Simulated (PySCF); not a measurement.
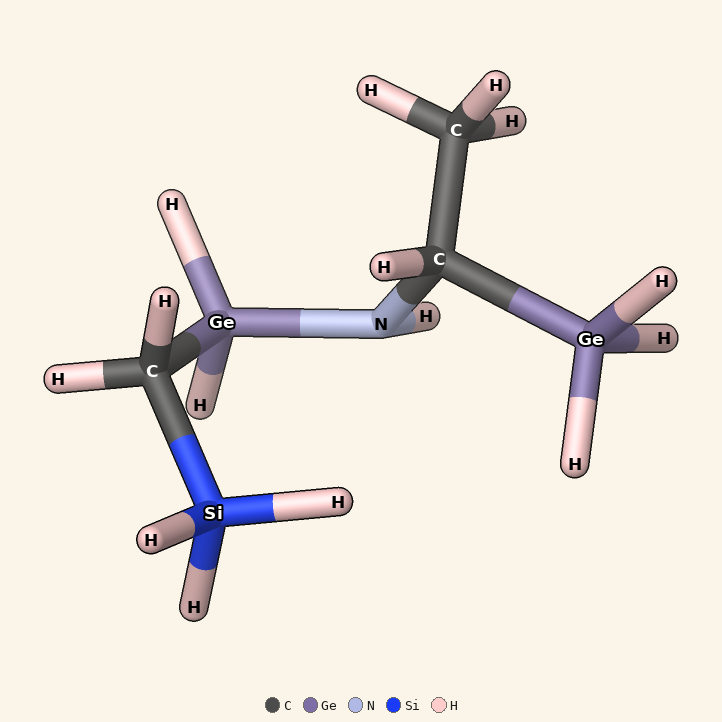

The computed structure is the end point of a GFN2-xTB optimisation. No frequency run is at hand to confirm it as a minimum. Properties computed with PBE0/pcSseg-1, gas phase (PySCF 2.14.0).

Give the dipole moment at this level.

Answer. 1.41 D.

Estimate the HOMO energy (Kohn–Sham orbital).

Answer. −6.47 eV.

Give the HOMO–LUMO gap at this level.

Answer. 7.02 eV.

The geometry is semi-empirical. Around Ge, Si such bond lengths and angles can be off by a tenth of an ångström or more and by several degrees, and values that hang on the shape move with them.

Time and hardware: the PBE0/pcSseg-1 NMR shielding run behind this (22 atoms in its input) took 2.7 min of wall time on one thread of Arm Neoverse N1, with a peak memory of 1.2 GiB. The host was shared with other jobs.
